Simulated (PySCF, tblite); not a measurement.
# C7H4F4: changes of charge

Aim: compute the changes of charge of C7H4F4 (`Fc1ccc(C(F)(F)F)cc1`).

Programs: tblite 0.8.0 and PySCF 2.14.0, with routines of our own; each step states its level. All values are computed. Atoms count from 0.

1 further run of the same task is left out (it didn't finish).

### 1 The system as given

15 atoms, charge 0, multiplicity 1; geometry from: start built from the parent or by distance geometry.

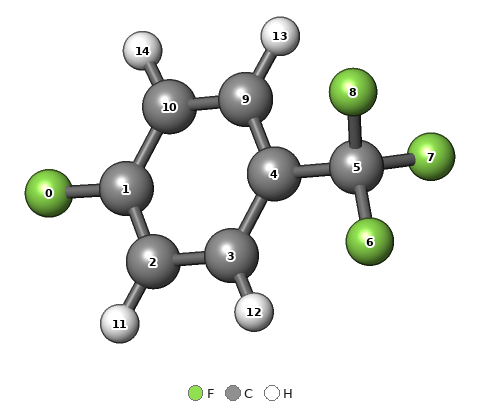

The starting geometry (fluorine green, carbon grey, hydrogen white).

### 2 Geometry optimisation with GFN2-xTB

What the job is given:

```
{"job": {"kind": "relax", "xc": "GFN2-xTB", "basis": "xTB"}, "charge": 0, "multiplicity": 1}
F      3.410200    -0.082300    -0.304400
C      2.016900    -0.026000    -0.201500
C      1.421700     1.188400    -0.127000
C      0.020700     1.222700    -0.028600
C     -0.684300     0.018900     0.072400
C     -2.161300     0.049000     0.182200
F     -2.631400     1.331800     0.452200
F     -2.797500    -0.376300    -0.957100
F     -2.587600    -0.818300     1.198200
C     -0.068400    -1.211900     0.018200
C      1.315800    -1.236700    -0.116200
H      1.965800     2.107600    -0.185900
H     -0.480000     2.169500     0.046800
H     -0.619200    -2.152800     0.059500
H      1.869900    -2.167500    -0.152600
```

Command:

```bash
$ OMP_NUM_THREADS=1 python redox_run.py task.json out
```

This one command runs all jobs of the session in turn.

Output:

```text
step      E/eV     max force
  0    -978.23259    2.281
  1    -978.41733    1.153
  2    -978.46787    0.606
  3    -978.48483    0.306
  4    -978.49442    0.171
  5    -978.49703    0.171
  6    -978.49903    0.126
  7    -978.50035    0.105
  8    -978.50104    0.048
  9    -978.50136    0.040
 10    -978.50158    0.040
 11    -978.50176    0.035
 12    -978.50189    0.025
 13    -978.50197    0.024
 14    -978.50203    0.020
 15    -978.50208    0.017
 16    -978.50213    0.016
 17    -978.50217    0.015
 18    -978.50220    0.017
 19    -978.50224    0.019
 20    -978.50227    0.013
 21    -978.50230    0.012
 22    -978.50232    0.010
 23    -978.50233    0.009
```

Relaxation path:

```csv
step,energy from step 0 (eV),largest force (eV/Å)
0,0.0000,2.2815
1,-0.1847,1.1534
2,-0.2353,0.6064
3,-0.2522,0.3062
4,-0.2618,0.1706
5,-0.2644,0.1712
6,-0.2664,0.1257
7,-0.2678,0.1049
8,-0.2685,0.0479
9,-0.2688,0.0400
10,-0.2690,0.0396
11,-0.2692,0.0350
12,-0.2693,0.0252
13,-0.2694,0.0237
14,-0.2694,0.0199
15,-0.2695,0.0171
16,-0.2695,0.0158
17,-0.2696,0.0146
18,-0.2696,0.0175
19,-0.2697,0.0190
20,-0.2697,0.0130
21,-0.2697,0.0119
22,-0.2697,0.0103
23,-0.2697,0.0090
```

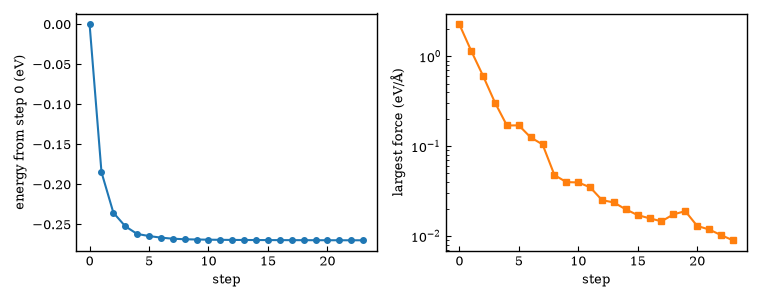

Energy and force, step by step.

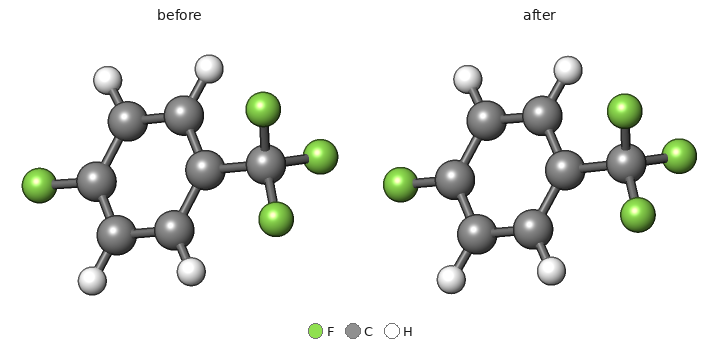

The geometry before (left) and after (right).

Close pairs (by a distance rule), those that changed most:

```
  bond  before (Å)  after (Å)  change (Å)
 C5–F8       1.402      1.344      -0.058
 F0–C1       1.398      1.342      -0.056
 C5–F6       1.393      1.339      -0.054
 C1–C2       1.354      1.384      +0.030
 C5–F7       1.372      1.347      -0.025
 C2–C3       1.405      1.383      -0.022
 C4–C5       1.481      1.503      +0.022
C1–C10       1.402      1.385      -0.017
```

The end geometry stands in the next job.

### 3 Vibrational analysis with GFN2-xTB

What the job is given:

```
{"job": {"kind": "ir", "xc": "GFN2-xTB", "basis": "xTB"}, "charge": 0, "multiplicity": 1}
F      3.377174    -0.084649    -0.307076
C      2.041002    -0.046250    -0.186147
C      1.408577     1.183982    -0.134439
C      0.032218     1.222061    -0.008164
C     -0.682641     0.034113     0.067287
C     -2.180638     0.046963     0.194469
F     -2.678843     1.260155     0.463916
F     -2.785609    -0.369797    -0.934674
F     -2.615567    -0.770360     1.169117
C     -0.034585    -1.194807     0.008663
C      1.340401    -1.238996    -0.118395
H      1.989794     2.089740    -0.193690
H     -0.483080     2.168911     0.034786
H     -0.606453    -2.108166     0.065577
H      1.869423    -2.176920    -0.165055
```

Output:

```text
mode    cm-1     km/mol
  1       5.6      0.07
  2      87.9      4.28
  3     158.1      4.25
  4     218.5      0.88
  5     292.3      3.61
  6     342.3      8.19
  7     374.8      0.02
  8     386.3      0.19
  9     400.2      0.07
 10     462.5      3.57
 11     520.7      3.35
 12     550.1      8.18
 13     551.7     54.05
 14     605.4      0.08
 15     687.0      6.21
 16     697.8      0.08
 17     823.3     64.17
 18     836.7      8.12
 19     869.7      0.11
 20     911.0      0.00
 21     922.5      0.13
 22     999.8     81.63
 23    1034.2    316.29
 24    1059.7    166.54
 25    1074.6    180.81
 26    1125.6      6.86
 27    1167.6      8.26
 28    1221.1      3.81
 29    1256.1      2.29
 30    1270.2    314.44
 31    1329.5      1.62
 32    1412.0      0.53
 33    1479.8     39.43
 34    1590.6      9.72
 35    1597.3     61.04
 36    3102.8      2.21
 37    3106.3      1.12
 38    3120.9      3.70
 39    3121.4      2.17
ZPE 243.883  H(298)-E 270.568  G(298)-E 151.417 kJ/mol  S 399.64 J/(mol K)
```

Which atoms move in the most intense modes:

```
cm⁻¹  km/mol                                   atoms
 552    54.0                        F0 20 %, C4 12 %
 823    64.2  H14 19 %, H11 19 %, H13 13 %, H12 13 %
1000    81.6                       C2 25 %, C10 25 %
1034   316.3                        C5 73 %, F7 16 %
1060   166.5              C5 46 %, F8 13 %, H11 11 %
1075   180.8              C5 52 %, F6 19 %, H14 10 %
1270   314.4               C4 27 %, C5 22 %, C1 20 %
1597    61.0     C3 23 %, C10 23 %, C9 19 %, C2 18 %
```

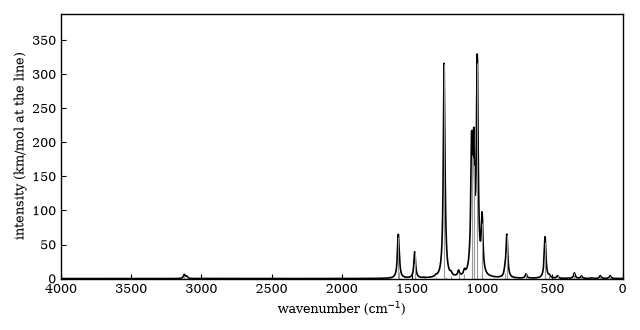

The infrared spectrum from these modes, unscaled. Lines are broadened to a width of 14 cm⁻¹ (Lorentzian).

### 4 Relaxing the molecule at PBE0-D3(BJ)/def2-SVP

The job, as its differences from that of step 3:

```diff
@@ -1,2 +1,2 @@
-{"job": {"kind": "ir", "xc": "GFN2-xTB", "basis": "xTB"}, "charge": 0, "multiplicity": 1}
+{"job": {"xc": "PBE0", "basis": "def2-SVP", "d3": "d3bj", "grid": 1, "kind": "geom"}, "charge": 0, "multiplicity": 1}
 F      3.377174    -0.084649    -0.307076
```

Output:

```text
step   0  E = -667.36091497  max force = 0.016403
step   1  E = -667.36221908  max force = 0.006163
step   2  E = -667.36228415  max force = 0.001620
step   3  E = -667.36230947  max force = 0.000687
step   4  E = -667.36231142  max force = 0.001193
step   5  E = -667.36232568  max force = 0.001018
step   6  E = -667.36233071  max force = 0.000824
step   7  E = -667.36233934  max force = 0.000330
optimisation converged
```

It took 1.8 min on 1 thread of Arm Neoverse V2, shared host; peak memory 0.72 GiB.

The steps of the relaxation:

```
step  energy from step 0 (eV)  largest force component (eV/Å)
   0                   0.0000                          0.8435
   1                  -0.0355                          0.3169
   2                  -0.0373                          0.0833
   3                  -0.0379                          0.0353
   4                  -0.0380                          0.0613
   5                  -0.0384                          0.0523
   6                  -0.0385                          0.0424
   7                  -0.0388                          0.0170
```

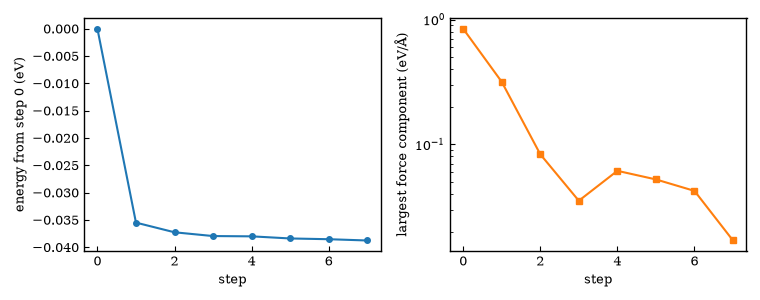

Energy and force, step by step.

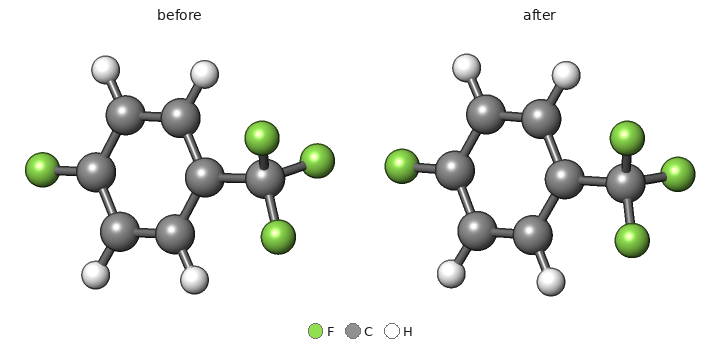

Before and after, at one scale.

Close pairs (by a distance rule), those that changed most:

| bond | before (Å) | after (Å) | change (Å) |
| --- | --- | --- | --- |
| F0–C1 | 1.342 | 1.328 | -0.014 |
| C2–H11 | 1.078 | 1.091 | +0.013 |
| C10–H14 | 1.078 | 1.091 | +0.013 |
| C9–H13 | 1.079 | 1.092 | +0.013 |
| C3–H12 | 1.079 | 1.091 | +0.012 |
| C2–C3 | 1.383 | 1.392 | +0.009 |
| C5–F7 | 1.347 | 1.339 | -0.008 |
| C9–C10 | 1.382 | 1.390 | +0.008 |

The end geometry stands in the next job.

```
                         at the end point                value
  point group (found at 0.08 Å tolerance)                   C1
rotational constants (GHz, main isotopes)  2.853, 0.615, 0.554
                        dipole moment (D)                 1.29
```

### 5 Harmonic vibrations (C7H4F4): PBE0-D3(BJ)/def2-SVP

What the job is given:

```
{"job": {"xc": "PBE0", "basis": "def2-SVP", "d3": "d3bj", "grid": 2, "kind": "hessian"}, "charge": 0, "multiplicity": 1}
F      3.369712    -0.183251    -0.299917
C      2.049218    -0.106352    -0.178481
C      1.445057     1.143679    -0.118123
C      0.060913     1.215168     0.007140
C     -0.699221     0.047348     0.072884
C     -2.196980     0.114580     0.166585
F     -2.616796     1.311860     0.581380
F     -2.777136    -0.118954    -1.017003
F     -2.675138    -0.799788     1.017326
C     -0.072553    -1.199939     0.016808
C      1.308754    -1.282125    -0.110892
H      2.063154     2.041677    -0.165942
H     -0.432964     2.186624     0.062881
H     -0.668889    -2.112517     0.078844
H      1.824702    -2.242483    -0.156053
```

Output:

```text
coarse grid: 14432 points
cycle   1  E = -667.1040721983  dE =  1.984e+00  |g| = 9.721e-01  |ddm| = 4.735e+00
cycle   2  E = -666.9623260566  dE =  1.417e-01  |g| = 1.369e+00  |ddm| = 1.870e+00
cycle   3  E = -667.2705741878  dE = -3.082e-01  |g| = 7.315e-02  |ddm| = 1.131e+00
cycle   4  E = -667.2712605132  dE = -6.863e-04  |g| = 4.737e-02  |ddm| = 1.259e-01
cycle   5  E = -667.2717900115  dE = -5.295e-04  |g| = 1.342e-02  |ddm| = 6.305e-02
cycle   6  E = -667.2718372580  dE = -4.725e-05  |g| = 3.755e-03  |ddm| = 1.908e-02
cycle   7  E = -667.2718408201  dE = -3.562e-06  |g| = 9.216e-04  |ddm| = 4.625e-03
final grid: 146360 points
cycle   8  E = -667.3623009335  dE = -4.141e-05  |g| = 7.761e-03  |ddm| = 4.015e-02
cycle   9  E = -667.3622926147  dE =  8.319e-06  |g| = 1.059e-02  |ddm| = 1.820e-02
cycle  10  E = -667.3623142768  dE = -2.166e-05  |g| = 8.844e-04  |ddm| = 1.071e-02
cycle  11  E = -667.3623144297  dE = -1.529e-07  |g| = 2.012e-04  |ddm| = 1.159e-03
cycle  12  E = -667.3623144364  dE = -6.673e-09  |g| = 7.030e-05  |ddm| = 3.022e-04
cycle  13  E = -667.3623144373  dE = -9.311e-10  |g| = 3.218e-05  |ddm| = 1.124e-04
cycle  14  E = -667.3623144376  dE = -2.751e-10  |g| = 8.710e-06  |ddm| = 4.310e-05
cycle  15  E = -667.3623144376  dE = -1.569e-11  |g| = 1.802e-06  |ddm| = 9.381e-06
converged SCF energy = -667.3623144376

mode    cm-1
  1       7.5
  2      96.8
  3     178.8
  4     241.2
  5     310.8
  6     379.2
  7     416.6
  8     428.9
  9     445.8
 10     521.7
 11     593.5
 12     605.2
 13     608.5
 14     645.8
 15     749.8
 16     774.4
 17     839.3
 18     865.4
 19     870.6
 20     975.8
 21     995.1
 22    1026.9
 23    1108.0
 24    1111.0
 25    1167.9
 26    1228.1
 27    1248.9
 28    1300.5
 29    1312.5
 30    1377.4
 31    1408.3
 32    1466.3
 33    1581.5
 34    1683.3
 35    1710.6
 36    3227.5
 37    3233.6
 38    3244.0
 39    3245.9
ZPE 258.589  H(298)-E 283.707  G(298)-E 167.604 kJ/mol  S 389.41 J/(mol K)
```

It took 17 min on 1 thread of Arm Neoverse V2, shared host; peak memory 2.6 GiB.

Zero-point energy 258.59 kJ/mol (xTB gave 243.88).

### 6 Single point (C₇H₄F₄): wB97X-D3(BJ)/ma-def2-SVP

Geometry: PBE0-D3(BJ)/def2-SVP.

The job, as its differences from that of step 5:

```diff
@@ -1,2 +1,2 @@
-{"job": {"xc": "PBE0", "basis": "def2-SVP", "d3": "d3bj", "grid": 2, "kind": "hessian"}, "charge": 0, "multiplicity": 1}
+{"job": {"kind": "sp", "xc": "wB97X", "basis": "ma-def2-SVP", "d3": "d3bj", "grid": 2}, "charge": 0, "multiplicity": 1}
 F      3.369712    -0.183251    -0.299917
```

Output:

```text
coarse grid: 14432 points
cycle   1  E = -667.9190764455  dE =  2.487e+00  |g| = 9.997e-01  |ddm| = 9.667e+00
cycle   2  E = -667.9512152466  dE = -3.214e-02  |g| = 1.020e+00  |ddm| = 3.330e+00
cycle   3  E = -668.1144027983  dE = -1.632e-01  |g| = 7.447e-02  |ddm| = 1.845e+00
cycle   4  E = -668.1154087079  dE = -1.006e-03  |g| = 3.004e-02  |ddm| = 2.279e-01
cycle   5  E = -668.1156153660  dE = -2.067e-04  |g| = 9.129e-03  |ddm| = 1.024e-01
cycle   6  E = -668.1156361735  dE = -2.081e-05  |g| = 2.014e-03  |ddm| = 2.316e-02
cycle   7  E = -668.1156374702  dE = -1.297e-06  |g| = 5.996e-04  |ddm| = 6.869e-03
final grid: 146360 points
cycle   8  E = -668.2103887736  dE = -3.302e-05  |g| = 5.369e-03  |ddm| = 1.641e-01
cycle   9  E = -668.2103895126  dE = -7.390e-07  |g| = 5.046e-03  |ddm| = 1.667e-02
cycle  10  E = -668.2103932462  dE = -3.734e-06  |g| = 4.159e-04  |ddm| = 7.336e-03
cycle  11  E = -668.2103932799  dE = -3.369e-08  |g| = 1.300e-04  |ddm| = 1.442e-03
cycle  12  E = -668.2103932843  dE = -4.438e-09  |g| = 3.431e-05  |ddm| = 6.332e-04
converged SCF energy = -668.2103932843
```

Wall time 27 s (1 thread of Arm Neoverse V2, shared host); peak memory 1 GiB.

Orbitals, density, ELF and potential are computed afterwards from the orbital file.

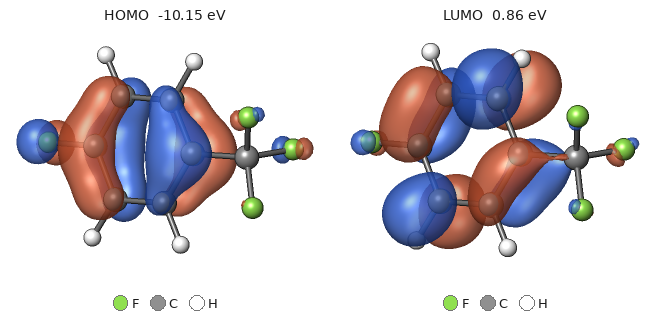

Frontier orbitals at wB97X/ma-def2-SVP; each surface holds 70 % of the orbital's density, blue and red mark the sign.

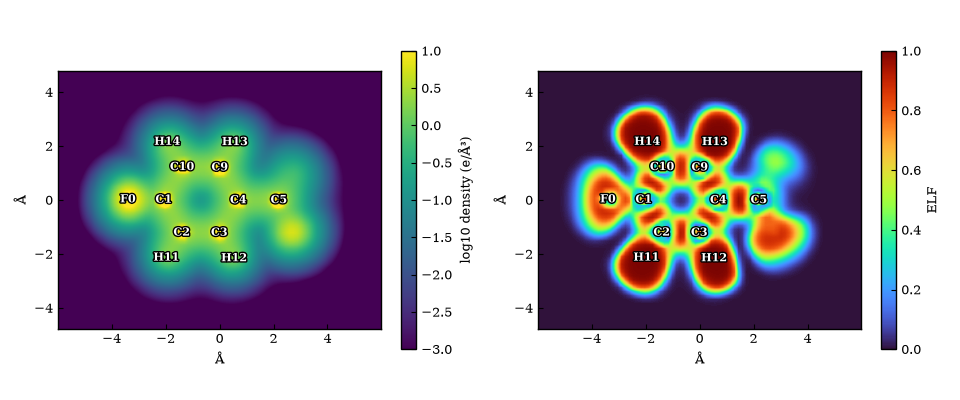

Density (left) and ELF (right) in a plane through or near 12 of the atoms.

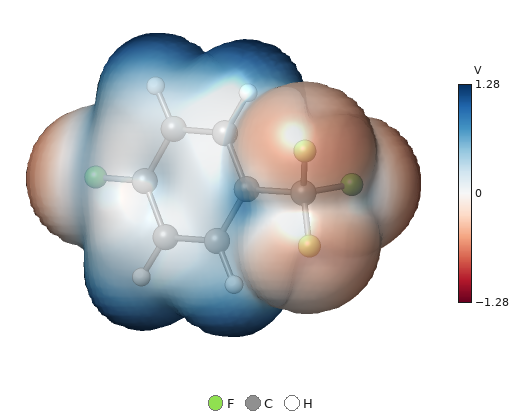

Electrostatic potential on the surface of density 0.002 e/bohr³; red is low, blue high. It runs from -0.59 V near F7 to 1.28 V near H11.

### 7 Single point (C₇H₄F₄+ (doublet)): wB97X-D3(BJ)/ma-def2-SVP

Geometry: PBE0-D3(BJ)/def2-SVP, that of another charge or spin state.

The job, as its differences from that of step 6:

```diff
@@ -1,2 +1,2 @@
-{"job": {"kind": "sp", "xc": "wB97X", "basis": "ma-def2-SVP", "d3": "d3bj", "grid": 2}, "charge": 0, "multiplicity": 1}
+{"job": {"kind": "sp", "xc": "wB97X", "basis": "ma-def2-SVP", "d3": "d3bj", "grid": 2}, "charge": 1, "multiplicity": 2}
 F      3.369712    -0.183251    -0.299917
```

Output:

```text
final grid: 146360 points
cycle   1  E = -667.8439125039  dE = -1.977e-09  |g| = 1.969e-05  |ddm| = 8.595e-05
converged SCF energy = -667.8439125039
```

It took 2.1 min on 1 thread of Arm Neoverse V2, shared host; peak memory 1.3 GiB.

(Continued in part 2 of 3.)
